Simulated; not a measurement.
Run report: SiNH₅O, geometry relaxation (part 1 of 2)

SiNH₅O, computed with RKS PBE/6-31G*.

The input holds or restrains some coordinates. It belongs to a series of runs on one base structure; here: pulled along the bonds that form and break, towards end B. Figures and captions count atoms from 1; the log counts them from 0 in places.

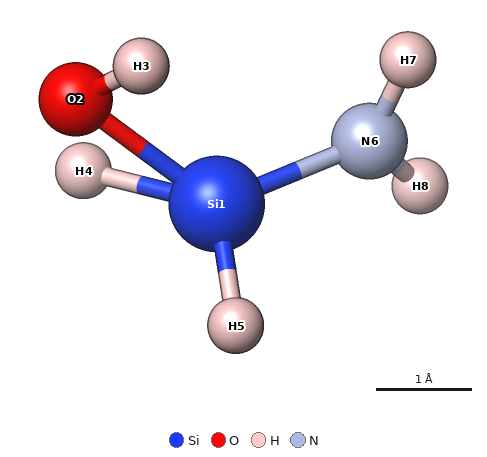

*The structure as given in the input (ball-and-stick view, seen at a tilt; atoms are numbered from 1 in the order of the input).*

Bond lengths as drawn: H–N 1.06 Å, H–O 1.01 Å, H–Si 1.46 to 1.66 Å, N–Si 1.82 Å and O–Si 1.88 Å.

The input
```yaml
crystal:
  periodic: [false, false, false]
  atoms:
    - { symbol: Si, position_ang: [0.0, 0.0, 0.0] }
    - { symbol: O, position_ang: [1.0382, 0.0, 1.5673] }
    - { symbol: H, position_ang: [0.1287, -0.2814, 1.9044] }
    - { symbol: H, position_ang: [1.629, 0.0, 0.3193] }
    - { symbol: H, position_ang: [-0.6877, 1.1914, -0.4862] }
    - { symbol: "N", position_ang: [-0.8572, -1.4851, -0.6061] }
    - { symbol: H, position_ang: [-1.3922, -2.1014, 0.0704] }
    - { symbol: H, position_ang: [-0.8219, -1.7344, -1.6357] }
basis:
  gaussian: { orbitals: "6-31G*" }
hamiltonian:
  xc: pbe
relax:
  f_tol: 0.15
  max_steps: 25
  restrain:
    - { distance: [1, 3], at: 1.01, k: 30.0 }
    - { distance: [0, 1], at: 2.88, k: 30.0 }
    - { distance: [0, 3], at: 2.66, k: 30.0 }
output:
  orbitals: {}
```

Launched with:
```bash
dft run input.yaml --threads 1 --pin off --max-ram 2048MiB --backend cpu --events-out ev --progress --plain --runs-dir out
```

What the program printed
```
The last accepted step is kept in [file] (removed where the run ends without a failure and the disk answers)
Engine: dft, x86_64-unknown-linux-gnu
Functional definition: PBE
  parameter kappa = 0.804
  parameter beta = 0.06672455060314922
  exchange = pbe_x(kappa = kappa, mu = beta*pi^2/3)
  correlation = pbe_c(beta = beta)
749 factors; their error is unknown
mean field evaluation 1: about -11471.9021 eV, gradient 7.8e1 eV
mean field evaluation 2: about -11399.1533 eV, gradient 1.8e2 eV
mean field evaluation 4: about -11481.3921 eV, gradient 3.0e1 eV
mean field evaluation 8: about -11483.5818 eV, gradient 1.1e-1 eV
mean field evaluation 16: about -11483.5265 eV, gradient 2.0e-4 eV
mean field -11483.52648630 eV, -422.0118145578 hartree, gradient 5.7e-5 eV, S^2 0.000000; 1 other end points of the search recorded, 0 dependent functions left out
the calculation of the forces begins
reference -11483.52651781 eV, -422.0118157156 hartree; 17, 17 occupied and 42, 42 virtual orbitals, 749 factors
relax step   1: F+E_penalty+E_count = -11483.52648630 eV  Δ(F+E_penalty+E_count) = +0.000e0 eV  max|allowed force component| = 5.119e0 eV/Å  E_restraint = 32.06309615 eV  max|allowed force component, restraints' pulls added| = 4.172e1 eV/Å  Δτ_max = 0.0000 Å  (39 SCF iters, accepted)
  distance O 1 - H 3 = 1.3808 Å
  distance Si 0 - O 1 = 1.8800 Å
  distance Si 0 - H 3 = 1.6600 Å
these checks for a lower state are left out or cut short: starts, cluster_reference, orbital_swaps, neighbouring_geometries, increment
749 factors; their error is unknown
mean field -11482.54007086 eV, -421.9755644590 hartree, gradient 1.3e-5 eV, S^2 0.000000; 0 other end points of the search recorded, 0 dependent functions left out
[... from here on the field's lines of each further geometry are left out, up to the last ...]
relax step   2: F+E_penalty+E_count = -11482.54007086 eV  Δ(F+E_penalty+E_count) = +9.864e-1 eV  max|allowed force component| = 6.216e0 eV/Å  E_restraint = 17.81074799 eV  max|allowed force component, restraints' pulls added| = 2.713e1 eV/Å  Δτ_max = 0.1961 Å  (36 SCF iters, accepted)
relax step   3: F+E_penalty+E_count = -11481.49128563 eV  Δ(F+E_penalty+E_count) = +1.049e0 eV  max|allowed force component| = 6.556e0 eV/Å  E_restraint = 7.69249048 eV  max|allowed force component, restraints' pulls added| = 1.651e1 eV/Å  Δτ_max = 0.1949 Å  (38 SCF iters, accepted)
relax step   4: F+E_penalty+E_count = -11481.69306784 eV  Δ(F+E_penalty+E_count) = -2.018e-1 eV  max|allowed force component| = 6.472e0 eV/Å  E_restraint = 1.60664160 eV  max|allowed force component, restraints' pulls added| = 1.002e1 eV/Å  Δτ_max = 0.1947 Å  (42 SCF iters, accepted)
relax step   5: F+E_penalty+E_count = -11483.51285914 eV  Δ(F+E_penalty+E_count) = -1.820e0 eV  max|allowed force component| = 4.362e0 eV/Å  E_restraint = 0.04513490 eV  max|allowed force component, restraints' pulls added| = 4.246e0 eV/Å  Δτ_max = 0.1949 Å  (34 SCF iters, accepted)
relax step   6: F+E_penalty+E_count = -11484.91150396 eV  Δ(F+E_penalty+E_count) = -1.399e0 eV  max|allowed force component| = 1.589e0 eV/Å  E_restraint = 0.09051541 eV  max|allowed force component, restraints' pulls added| = 2.649e0 eV/Å  Δτ_max = 0.1991 Å  (36 SCF iters, accepted)
relax step   7: F+E_penalty+E_count = -11485.66664540 eV  Δ(F+E_penalty+E_count) = -7.551e-1 eV  max|allowed force component| = 1.762e0 eV/Å  E_restraint = 0.08772675 eV  max|allowed force component, restraints' pulls added| = 3.668e0 eV/Å  Δτ_max = 0.1944 Å  (34 SCF iters, accepted)
relax step   8: F+E_penalty+E_count = -11486.03151894 eV  Δ(F+E_penalty+E_count) = -3.649e-1 eV  max|allowed force component| = 1.857e0 eV/Å  E_restraint = 0.02273548 eV  max|allowed force component, restraints' pulls added| = 1.857e0 eV/Å  Δτ_max = 0.1947 Å  (34 SCF iters, accepted)
relax step   9: F+E_penalty+E_count = -11486.23406063 eV  Δ(F+E_penalty+E_count) = -2.025e-1 eV  max|allowed force component| = 1.491e0 eV/Å  E_restraint = 0.00425667 eV  max|allowed force component, restraints' pulls added| = 1.491e0 eV/Å  Δτ_max = 0.1988 Å  (28 SCF iters, accepted)
relax step  10: F+E_penalty+E_count = -11486.32340373 eV  Δ(F+E_penalty+E_count) = -8.934e-2 eV  max|allowed force component| = 9.955e-1 eV/Å  E_restraint = 0.01249068 eV  max|allowed force component, restraints' pulls added| = 9.955e-1 eV/Å  Δτ_max = 0.1948 Å  (33 SCF iters, accepted)
relax step  11: F+E_penalty+E_count = -11486.38585153 eV  Δ(F+E_penalty+E_count) = -6.245e-2 eV  max|allowed force component| = 1.024e0 eV/Å  E_restraint = 0.00874187 eV  max|allowed force component, restraints' pulls added| = 9.754e-1 eV/Å  Δτ_max = 0.0846 Å  (28 SCF iters, accepted)
relax step  12: F+E_penalty+E_count = -11486.44077431 eV  Δ(F+E_penalty+E_count) = -5.492e-2 eV  max|allowed force component| = 6.273e-1 eV/Å  E_restraint = 0.00632315 eV  max|allowed force component, restraints' pulls added| = 2.563e-1 eV/Å  Δτ_max = 0.2000 Å  (28 SCF iters, accepted)
relax step  13: F+E_penalty+E_count = -11486.44904909 eV  Δ(F+E_penalty+E_count) = -8.275e-3 eV  max|allowed force component| = 5.894e-1 eV/Å  E_restraint = 0.00557259 eV  max|allowed force component, restraints' pulls added| = 2.152e-1 eV/Å  Δτ_max = 0.1451 Å  (26 SCF iters, accepted)
the calculation of the forces begins
reference -11486.46119979 eV, -422.1196632894 hartree; 17, 17 occupied and 42, 42 virtual orbitals, 749 factors
relax step  14: F+E_penalty+E_count = -11486.46117066 eV  Δ(F+E_penalty+E_count) = -1.212e-2 eV  max|allowed force component| = 6.244e-1 eV/Å  E_restraint = 0.00629341 eV  max|allowed force component, restraints' pulls added| = 1.295e-1 eV/Å  Δτ_max = 0.1468 Å  (27 SCF iters, accepted)
  distance O 1 - H 3 = 0.9918 Å
  distance Si 0 - O 1 = 2.8714 Å
  distance Si 0 - H 3 = 2.6638 Å
749 factors; their error is unknown
mean field evaluation 128: about -11486.4310 eV, gradient 5.4e0 eV
```

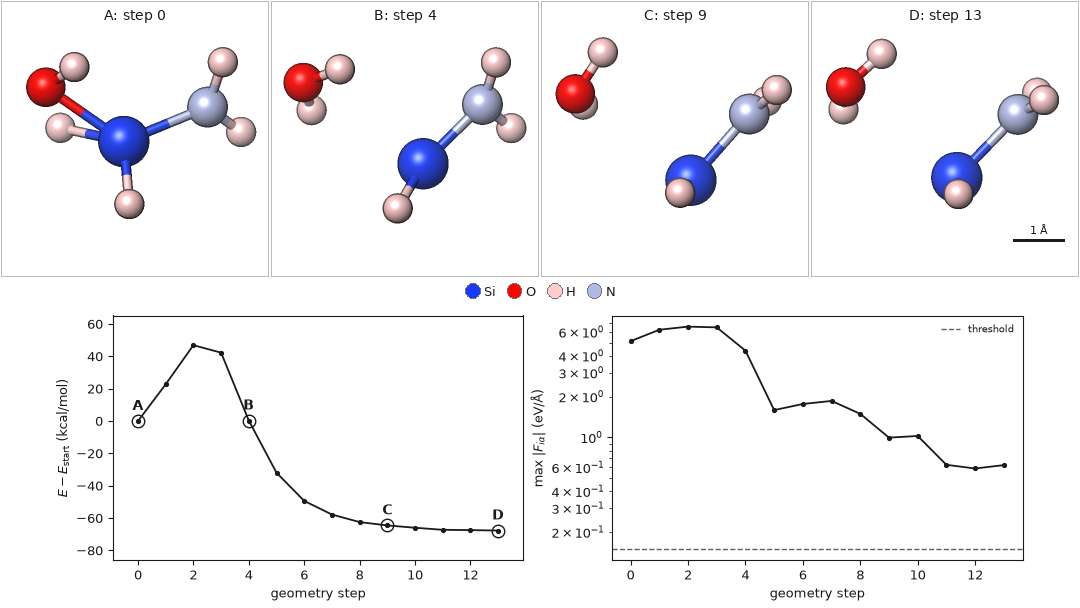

*Frames of the restrained relaxation (ball-and-stick view, seen at a tilt) above the curves, on which the letters mark them (the first geometry is step 0 here and step 1 in the log).*

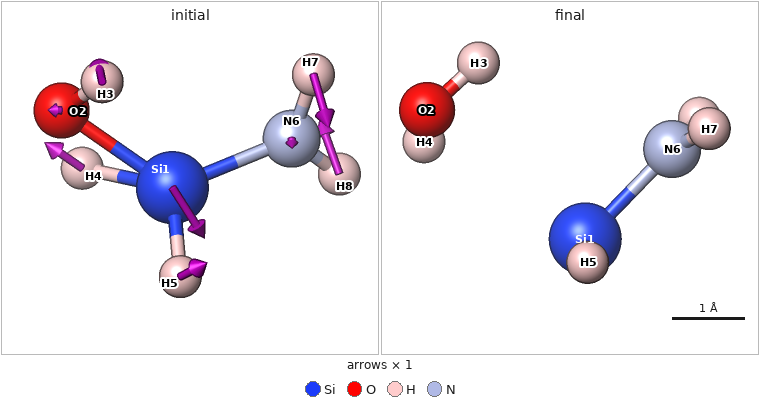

*Before (left) and after (right) the restrained relaxation, at one scale (ball-and-stick view, seen at a tilt). The pink arrows give the displacements, at true length.*

After 13 geometry steps the energy has fallen by 67.7 kcal/mol. Largest force component: 5.1 eV/Å at the start, 0.62 eV/Å at the end. Si1 moves most after the best rigid fit: 0.91 Å. Largest moves by element: Si 0.91 Å, H 0.89 Å, O 0.21 Å, N 0.16 Å. Among the contacts that change: Si1–H4 1.660 → 2.664 Å, Si1–O2 1.880 → 2.871 Å, O2–H4 1.381 → 0.992 Å, Si1–H5 1.459 → 1.537 Å. New bonds form: O2–H4 (1.38 → 0.99 Å). Bonds break: Si1–H4 (1.66 → 2.66 Å), Si1–O2 (1.88 → 2.87 Å). Among the angles that change: H5–Si1–N6 109.5° → 94.5°, H7–N6–H8 120.0° → 111.8°, Si1–N6–H7 120.0° → 126.8°. (Atoms are counted from 1 in the order of the input.)

```
mean field -11486.46117066 eV, -422.1196622187 hartree, gradient 1.5e-5 eV, S^2 0.000000; 1 other end points of the search recorded, 0 dependent functions left out
the calculation of the forces begins
reference -11486.46119979 eV, -422.1196632894 hartree; 17, 17 occupied and 42, 42 virtual orbitals, 749 factors
Total energy: -11486.46119979 eV, -422.1196632894 hartree
Atom 0 at    -0.148460     0.171690    -0.885043 Å, force     0.083081     0.010021     0.179624 eV/Å
Atom 1 at     1.178777     0.143891     1.661029 Å, force     0.170244     0.009567    -0.624359 eV/Å
Atom 2 at     0.850811    -0.778981     1.644011 Å, force    -0.036448    -0.064627     0.057562 eV/Å
Atom 3 at     1.822621     0.142054     0.906597 Å, force    -0.181963     0.040543     0.391368 eV/Å
Atom 4 at    -1.295658     1.002799    -0.288258 Å, force    -0.036466     0.017974     0.017588 eV/Å
Atom 5 at    -0.943799    -1.360908    -0.633726 Å, force     0.054165    -0.036768    -0.129482 eV/Å
Atom 6 at    -1.880001    -1.509102    -0.255105 Å, force    -0.019399    -0.005065     0.030662 eV/Å
Atom 7 at    -0.547392    -2.222342    -1.016104 Å, force    -0.033215     0.028355     0.077037 eV/Å
Dipole moment:    -0.121131    -0.666325    -0.032947 e Å
```

Trajectory as extended XYZ (Å, eV, eV/Å), 14 frames, from step=1 to step=14
```
8
Properties=species:S:1:pos:R:3:forces:R:3 step=1 energy=-11483.52649
Si    0.0000    0.0000    0.0000    4.2841  -1.5243  -3.1295
O     1.0382    0.0000    1.5673   -5.1194  -0.3005   2.9629
H     0.1287   -0.2814    1.9044    1.3460  -0.1942   2.3355
H     1.6290    0.0000    0.3193   -0.3179  -0.0515  -4.5986
H    -0.6877    1.1914   -0.4862   -0.7223   0.8318   0.7427
N    -0.8572   -1.4851   -0.6061   -0.0639   0.4467   1.4467
H    -1.3922   -2.1014    0.0704    0.5733   0.6263  -1.5755
H    -0.8219   -1.7344   -1.6357    0.0201   0.1657   1.8158
8
Properties=species:S:1:pos:R:3:forces:R:3 step=2 energy=-11482.54007
Si   -0.1484   -0.0014   -0.1281    6.2155  -1.7895  -0.8988
O     1.0908   -0.0050    1.6108   -4.2107  -0.0813   1.2437
H     0.1487   -0.2803    1.9201    2.0963  -0.0507   0.9340
H     1.7365   -0.0005    0.3922   -1.9833  -0.2280  -2.5932
H    -0.7063    1.2116   -0.4894   -1.6302   2.2417   0.3958
N    -0.8701   -1.4979   -0.6086   -0.6197  -0.1573   0.7782
H    -1.3912   -2.1006    0.0624    0.0714   0.2643  -1.2240
H    -0.8231   -1.7367   -1.6258    0.0608  -0.1991   1.3642
```

Run time: the PBE/6-31G* relaxation behind this (8 atoms in its input) took 17 s of wall time on one thread of Intel Xeon Platinum 8488C (Sapphire Rapids), with a peak memory of 0.15 GiB. The host was shared, so the time is rough. The program was a development build.
